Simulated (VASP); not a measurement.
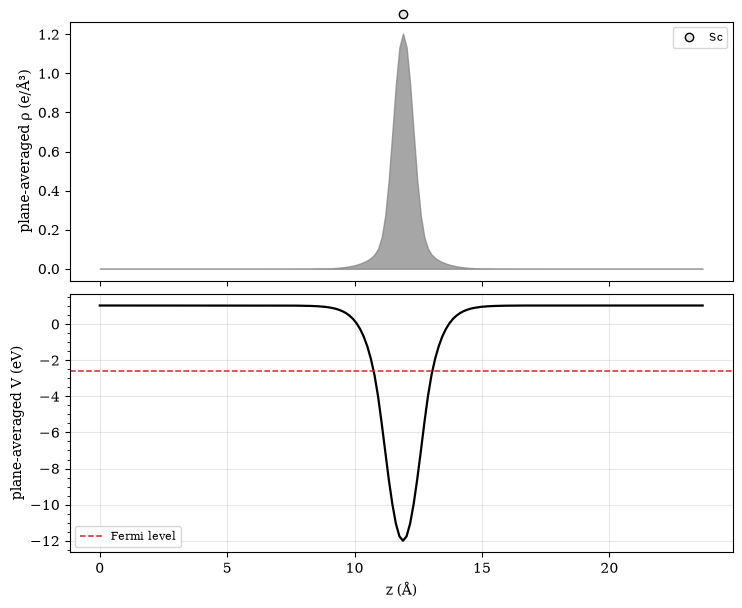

Sc. Plane average of the electrostatic potential (local pseudopotential plus Hartree) felt by an electron and of the valence electron density across the slab. Circles mark the heights of the atoms.

All numbers below come from VASP Kohn-Sham DFT of a periodic cell, PBE, VASP PAW PBE potentials, recommended (VASP 6.6.1).

The density is the valence pseudo-density of a PAW calculation; it isn't the true density close to the nuclei.

```yaml
crystal:
  lattice:
    - [2.89160, 0.00000, 0.00000]
    - [0.00000, 2.89893, 0.00000]
    - [0.00000, 0.00000, 23.80000]
  atoms:
    - { symbol: Sc, position: [0.00000, 0.50000, 0.29412] }
```

> How far above the Fermi level of the calculation is the vacuum level?

3.6 eV.

> What are the slab's thickness and the vacuum gap?

The outermost nuclei are 0.0 Å apart, in 1 atomic plane; the vacuum between periodic images is 23.8 Å wide.

Timing: the PBE single point behind this took 6.5 min of wall time on one MPI rank of Intel Xeon Platinum 8259CL (Skylake/Cascade Lake). The command was `mpirun -np 1 vasp_std > vasp.out`. The host was shared with other jobs.
